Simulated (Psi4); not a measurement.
Single-point calculation, with input and output: SiN₂H₄ClF

SiN₂H₄ClF, computed with MP2/def2-SVP, RHF (Psi4 1.11).

The geometry comes from this level: PBE0-D4/def2-TZVP.

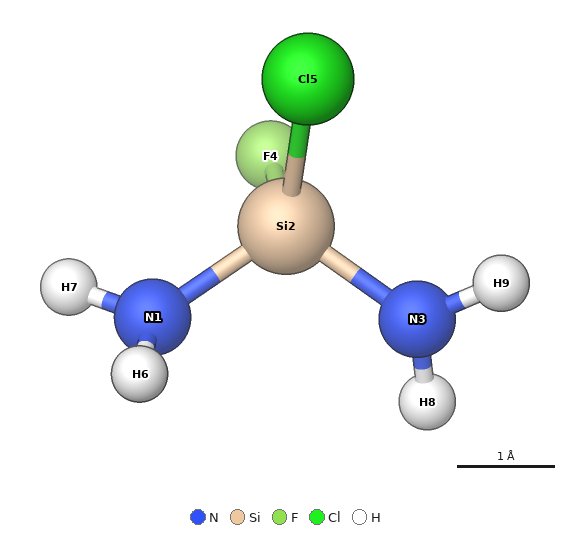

Figure 1. The input geometry (ball-and-stick view, seen on its broad side; atoms are numbered from 1 in the order of the input). Bond lengths as drawn: Cl–Si 2.05 Å, F–Si 1.59 Å, H–N 1.01 Å and N–Si 1.68 to 1.69 Å.

Input file (job.py):
```python
import psi4

psi4.set_memory('1600 MB')
psi4.set_num_threads(1)
psi4.set_output_file('run.log', False)

m = psi4.geometry("""
0 1
N     -1.103400     0.512600    -0.802400
Si     0.413700    -0.007900    -0.276100
N      0.278200    -0.677900     1.262900
F      0.921700    -0.982300    -1.429200
Cl     1.890300     1.411100    -0.127000
H     -1.655800     1.131700    -0.233100
H     -1.287400     0.634500    -1.784500
H     -0.423900    -1.367700     1.471900
H      1.055000    -0.700400     1.900500
symmetry c1
""")

psi4.set_options({
    'basis': 'def2-SVP',
    'scf_type': 'df',
    'num_frozen_docc': 13,
    'guess': 'modhuckel',
})

energy_value, wavefunction = psi4.energy('mp2', return_wfn=True)
print(f'total energy {energy_value:.8f} hartree = {energy_value * 27.211386:.5f} eV')
for k, v in sorted(psi4.core.scalar_variables().items()):
    print(f'{k:45s} {v:18.10f}')
```

Machine: 1 thread of Intel Xeon @ 2.90GHz (Ice Lake), 64 GiB of memory available, shared host.

Launch command:
```bash
python job.py
```

Log:
```
h
    h
    h

    -----------------------------------------------------------------------

    Memory:     1.5 GiB
    Threads:    1
                ecpint, einsums, f̶o̶r̶t̶e̶, gauxc, gcp, g̶d̶m̶a̶, geometric, g̶p̶u̶_̶d̶f̶c̶c̶,
                i̶n̶t̶e̶g̶r̶a̶t̶o̶r̶x̶x̶, i̶p̶i̶, libefp, m̶d̶i̶, m̶p̶2̶d̶, m̶r̶c̶c̶, ooo,
                o̶p̶e̶n̶f̶e̶r̶m̶i̶o̶n̶p̶s̶i̶4̶, pcmsolver, p̶s̶i̶4̶f̶o̶c̶k̶c̶i̶, p̶s̶i̶x̶a̶s̶,
                p̶y̶e̶i̶n̶s̶u̶m̶s̶, r̶e̶s̶p̶, s̶i̶m̶i̶n̶t̶, s̶n̶s̶m̶p̶2̶,
                v̶2̶r̶d̶m̶_̶c̶a̶s̶s̶c̶f̶

   => Loading Basis Set <=

    Name: DEF2-SVP
    Role: ORBITAL
    Keyword: BASIS

         ---------------------------------------------------------
                                   SCF
                              RHF Reference
                        1 Threads,   1525 MiB Core
         ---------------------------------------------------------

  ==> Geometry <==

    Molecular point group: c1
    Full point group: C1

    Geometry (in Angstrom), charge = 0, multiplicity = 1:

       Center              X                  Y                   Z               Mass
    ------------   -----------------  -----------------  -----------------  -----------------
         N           -1.816681391334     0.268328811417    -0.526003054007    14.003074004430
         SI          -0.299581391334    -0.252171188583     0.000296945993    27.976926534650
         N           -0.435081391334    -0.922171188583     1.539296945993    14.003074004430
         F            0.208418608666    -1.226571188583    -1.152803054007    18.998403162730
         CL           1.177018608666     1.166828811417     0.149396945993    34.968852682000
         H           -2.369081391334     0.887428811417     0.043296945993     1.007825032230
         H           -2.000681391334     0.390228811417    -1.508103054007     1.007825032230
         H           -1.137181391334    -1.611971188583     1.748296945993     1.007825032230
         H            0.341718608666    -0.944671188583     2.176896945993     1.007825032230

  Running in c1 symmetry.

  Rotational constants: A =      0.12753  B =      0.08096  C =      0.07653 [cm^-1]
  Rotational constants: A =   3823.16974  B =   2426.99127  C =   2294.39488 [MHz]
  Nuclear repulsion =  316.830902040375008

  Charge       = 0
  Multiplicity = 1
  Electrons    = 58
  Nalpha       = 29
  Nbeta        = 29

  ==> Algorithm <==

  SCF Algorithm Type is DF.
  DIIS enabled.
  MOM disabled.
  Fractional occupation disabled.
  Guess Type is MODHUCKEL.
  Energy threshold   = 1.00e-08
  Density threshold  = 1.00e-08
  Integral threshold = 1.00e-12

  ==> Primary Basis <==

  Basis Set: DEF2-SVP
    Blend: DEF2-SVP
    Number of shells: 46
    Number of basis functions: 98
    Number of Cartesian functions: 103
    Spherical Harmonics?: true
    Max angular momentum: 2

   => Loading Basis Set <=

    Name: (DEF2-SVP AUX)
    Role: JKFIT
    Keyword: DF_BASIS_SCF

  ==> Integral Setup <==

  DFHelper Memory: AOs need 0.044 GiB; user supplied 1.118 GiB.
  SCF_SUBTYPE=INCORE selected. In-core MEM_DF algorithm will be used.
  Using in-core AOs.

  ==> MemDFJK: Density-Fitted J/K Matrices <==

    J tasked:                   Yes
    K tasked:                   Yes
    wK tasked:                   No
    Memory [MiB]:              1144
    Algorithm:                 Core
    Schwarz Cutoff:           1E-12
    Mask sparsity (%):       1.8534
    Fitting Condition:        1E-10

   => Auxiliary Basis Set <=

  Basis Set: (DEF2-SVP AUX)
    Blend: DEF2-UNIVERSAL-JKFIT
    Number of shells: 175
    Number of basis functions: 559
    Number of Cartesian functions: 669
    Spherical Harmonics?: true
    Max angular momentum: 4

  Minimum eigenvalue in the overlap matrix is 1.4151677105E-02.
  Reciprocal condition number of the overlap matrix is 2.9322047982E-03.
    Using symmetric orthogonalization.

  ==> Pre-Iterations <==

   -------------------------------------------------------
    Irrep   Nso     Nmo     Nalpha   Nbeta   Ndocc  Nsocc
   -------------------------------------------------------
     A         98      98      29      29      29       0
   -------------------------------------------------------
    Total      98      98      29      29      29       0
   -------------------------------------------------------

  ==> Iterations <==

                           Total Energy        Delta E     RMS |[F,P]|

   @DF-RHF iter   1:  -957.89587691854490   -9.57896e+02   1.99758e-02 DIIS/ADIIS
   @DF-RHF iter   2:  -958.82577699573358   -9.29900e-01   3.62286e-03 DIIS/ADIIS
   @DF-RHF iter   3:  -958.88092383271396   -5.51468e-02   1.68958e-03 DIIS/ADIIS
   @DF-RHF iter   4:  -958.89234474745410   -1.14209e-02   3.25462e-04 DIIS/ADIIS
   @DF-RHF iter   5:  -958.89312663691248   -7.81889e-04   1.01867e-04 DIIS/ADIIS
   @DF-RHF iter   6:  -958.89319657688770   -6.99400e-05   2.39977e-05 DIIS
   @DF-RHF iter   7:  -958.89320331732540   -6.74044e-06   7.44082e-06 DIIS
   @DF-RHF iter   8:  -958.89320390727244   -5.89947e-07   2.29930e-06 DIIS
   @DF-RHF iter   9:  -958.89320396213668   -5.48642e-08   5.84301e-07 DIIS
   @DF-RHF iter  10:  -958.89320396520407   -3.06738e-09   1.09146e-07 DIIS
   @DF-RHF iter  11:  -958.89320396535743   -1.53364e-10   2.95277e-08 DIIS
   @DF-RHF iter  12:  -958.89320396537050   -1.30740e-11   8.13806e-09 DIIS
  Energy and wave function converged.

  ==> Post-Iterations <==

    Orbital Energies [Eh]
    ---------------------

    Doubly Occupied:

       1A   -104.774414     2A    -68.845266     3A    -26.270344
       4A    -15.550501     5A    -15.549803     6A    -10.539347
       7A     -8.013871     8A     -8.011457     9A     -8.011397
      10A     -6.202490    11A     -4.315465    12A     -4.314719
      13A     -4.313723    14A     -1.556468    15A     -1.157787
      16A     -1.125833    17A     -1.080117    18A     -0.759660
      19A     -0.692269    20A     -0.685808    21A     -0.666876
      22A     -0.660978    23A     -0.639314    24A     -0.584348
      25A     -0.536555    26A     -0.472215    27A     -0.462367
      28A     -0.432697    29A     -0.424235

    Virtual:

      30A      0.162930    31A      0.197031    32A      0.239911
      33A      0.249076    34A      0.261119    35A      0.278614
      36A      0.306774    37A      0.322497    38A      0.375541
      39A      0.569518    40A      0.597496    41A      0.612701
      42A      0.641631    43A      0.690900    44A      0.781830
      45A      0.797307    46A      0.813344    47A      0.846492
      48A      0.922867    49A      0.963571    50A      0.979836
      51A      1.012719    52A      1.014173    53A      1.037968
      54A      1.044664    55A      1.067843    56A      1.082589
      57A      1.104054    58A      1.129251    59A      1.158206
      60A      1.189359    61A      1.221972    62A      1.246466
      63A      1.277271    64A      1.292024    65A      1.321257
      66A      1.371690    67A      1.536091    68A      1.550048
      69A      1.615045    70A      1.632349    71A      1.687587
      72A      1.729204    73A      1.898032    74A      1.915259
      75A      1.979314    76A      2.019652    77A      2.079015
      78A      2.156876    79A      2.205572    80A      2.456032
      81A      2.469038    82A      2.489092    83A      2.492277
      84A      2.880169    85A      2.914189    86A      2.950829
      87A      2.972630    88A      3.093580    89A      3.156398
      90A      3.463880    91A      3.465513    92A      3.477425
      93A      3.493561    94A      3.547161    95A      3.583615
      96A      3.689923    97A      3.721856    98A      3.979817

    Final Occupation by Irrep:
              A
    DOCC [    29 ]
    NA   [    29 ]
    NB   [    29 ]

  @DF-RHF Final Energy:  -958.89320396537050

   => Energetics <=

    Nuclear Repulsion Energy =            316.8309020403750083
    One-Electron Energy =               -1958.1475613465524930
    Two-Electron Energy =                 682.4234553408068678
    Total Energy =                       -958.8932039653705033

Computation Completed

Properties will be evaluated at   0.000000,   0.000000,   0.000000 [a0]

Properties computed using the SCF density matrix

 Multipole Moments:

 ------------------------------------------------------------------------------------
     Multipole            Electronic (a.u.)      Nuclear  (a.u.)        Total (a.u.)
 ------------------------------------------------------------------------------------

 L = 1.  Multiply by 2.5417464519 to convert [e a0] to [Debye]
 Dipole X            :          5.2193028           -6.1163267           -0.8970239
 Dipole Y            :          1.0680650           -1.1136703           -0.0456053
 Dipole Z            :         -2.6873549            3.2543406            0.5669857
 Magnitude           :                                                    1.0621697

 ------------------------------------------------------------------------------------

	total time  =          3 seconds =       0.05 minutes

  //>>>>>>>>>>>>>>>>>>>>>>>>>>>>>>>>>>>//
  //               DFMP2               //
  //<<<<<<<<<<<<<<<<<<<<<<<<<<<<<<<<<<<//

   => Loading Basis Set <=

    Name: (DEF2-SVP AUX)
    Role: RIFIT
    Keyword: DF_BASIS_MP2

	 --------------------------------------------------------
	                          DF-MP2
	      2nd-Order Density-Fitted Moller-Plesset Theory
	              RMP2 Wavefunction,   1 Threads

	 --------------------------------------------------------

   => Auxiliary Basis Set <=

  Basis Set: (DEF2-SVP AUX)
    Blend: DEF2-SVP-RI
    Number of shells: 112
    Number of basis functions: 324
    Number of Cartesian functions: 371
    Spherical Harmonics?: true
    Max angular momentum: 3

	 --------------------------------------------------------
	                 NBF =    98, NAUX =   324
	 --------------------------------------------------------
	   CLASS    FOCC     OCC    AOCC    AVIR     VIR    FVIR
	   PAIRS      13      29      16      69      69       0
	 --------------------------------------------------------

	-----------------------------------------------------------
	 ==================> DF-MP2 Energies <====================
	-----------------------------------------------------------
	 Reference Energy          =    -958.8932039653705033 [Eh]
	 Singles Energy            =      -0.0000000000000000 [Eh]
	 Same-Spin Energy          =      -0.1958568092179365 [Eh]
	 Opposite-Spin Energy      =      -0.5499028905789186 [Eh]
	 Correlation Energy        =      -0.7457596997968551 [Eh]
	 Total Energy              =    -959.6389636651673527 [Eh]
	-----------------------------------------------------------
	 ================> DF-SCS-MP2 Energies <==================
	-----------------------------------------------------------
	 SCS Same-Spin Scale       =       0.3333333333333333 [-]
	 SCS Opposite-Spin Scale   =       1.2000000000000000 [-]
	 SCS Same-Spin Energy      =      -0.0652856030726455 [Eh]
	 SCS Opposite-Spin Energy  =      -0.6598834686947023 [Eh]
	 SCS Correlation Energy    =      -0.7251690717673478 [Eh]
	 SCS Total Energy          =    -959.6183730371378715 [Eh]
	-----------------------------------------------------------

	total time  =          0 seconds =       0.00 minutes
```

Standard output:
```
total energy -959.63896367 hartree = -26113.10626 eV
CURRENT CORRELATION ENERGY                         -0.7457596998
CURRENT ENERGY                                   -959.6389636652
CURRENT REFERENCE ENERGY                         -958.8932039654
CUSTOM SCS-MP2 CORRELATION ENERGY                  -0.7251690718
CUSTOM SCS-MP2 TOTAL ENERGY                      -959.6183730371
DD SOLVATION ENERGY                                 0.0000000000
HF KINETIC ENERGY                                 958.1040151279
HF POTENTIAL ENERGY                             -1916.9972190932
HF TOTAL ENERGY                                  -958.8932039654
HF VIRIAL RATIO                                     2.0008236985
MP2 CORRELATION ENERGY                             -0.7457596998
MP2 DOUBLES ENERGY                                 -0.7457596998
MP2 OPPOSITE-SPIN CORRELATION ENERGY               -0.5499028906
MP2 SAME-SPIN CORRELATION ENERGY                   -0.1958568092
MP2 SINGLES ENERGY                                 -0.0000000000
MP2 TOTAL ENERGY                                 -959.6389636652
NUCLEAR REPULSION ENERGY                          316.8309020404
ONE-ELECTRON ENERGY                             -1958.1475613466
PCM POLARIZATION ENERGY                             0.0000000000
PE ENERGY                                           0.0000000000
SCF ITERATION ENERGY                             -958.8932039654
SCF ITERATIONS                                     12.0000000000
SCF TOTAL ENERGY                                 -958.8932039654
SCS-MP2 CORRELATION ENERGY                         -0.7251690718
SCS-MP2 TOTAL ENERGY                             -959.6183730371
TWO-ELECTRON ENERGY                               682.4234553408
```

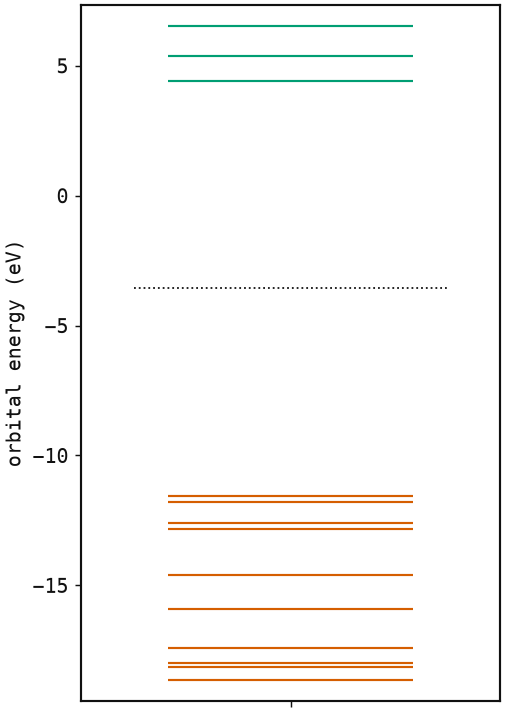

Figure 2. Orbital energies near the frontier (SCF reference); the dotted line parts filled from empty levels, and levels within 0.02 eV of each other stand side by side. Highest filled −11.54 eV, lowest empty 4.43 eV, 15.97 eV apart.

Key numbers:

- outcome: converged
- total energy: −959.638964 hartree
- SCF energy: −958.893204 hartree
- MP2 energy: −959.638964 hartree
- correlation energy: −0.745760 hartree
- basis functions: 98
- HOMO of the SCF reference: −11.54 eV
- LUMO of the SCF reference: 4.43 eV
- wall time: 5.1 s
- peak memory: 0.23 GiB
